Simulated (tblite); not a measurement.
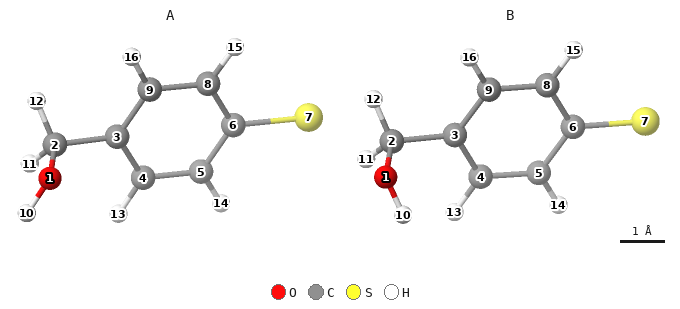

Two geometries of C$_{7}$H$_{7}$OS (multiplicity 2), drawn at one scale. One is the start of a relaxation, the other its converged end. A ball-and-stick model, seen at a tilt.

All numbers below come from GFN2-xTB geometry optimisation, gas phase (tblite 0.8.0). 

Question: Which of the two is the end point?

Answer: Structure B is the relaxed one. H10 moves most after the best rigid fit: 0.83 Å. Largest moves by element: H 0.83 Å, S 0.17 Å, O 0.12 Å, C 0.11 Å. Among the contacts that change: C6–S7 1.805 → 1.719 Å, C8–H15 1.104 → 1.079 Å, C2–H12 1.113 → 1.092 Å, O1–C2 1.394 → 1.413 Å. Bond angles that change, for instance: C3–C9–H16 122.8° → 119.4°, C3–C2–H12 108.0° → 110.7°. Among other motions, torsion angles change about O1–C2 by about 60°. The energy falls by 6.16 kcal/mol in 68 geometry steps.

The GFN2-xTB geometry optimisation behind this (16 atoms in its input) took 0.41 s of wall time on one thread of Arm Neoverse V2, with a peak memory of 0.18 GiB. The host was shared, so the time is rough.
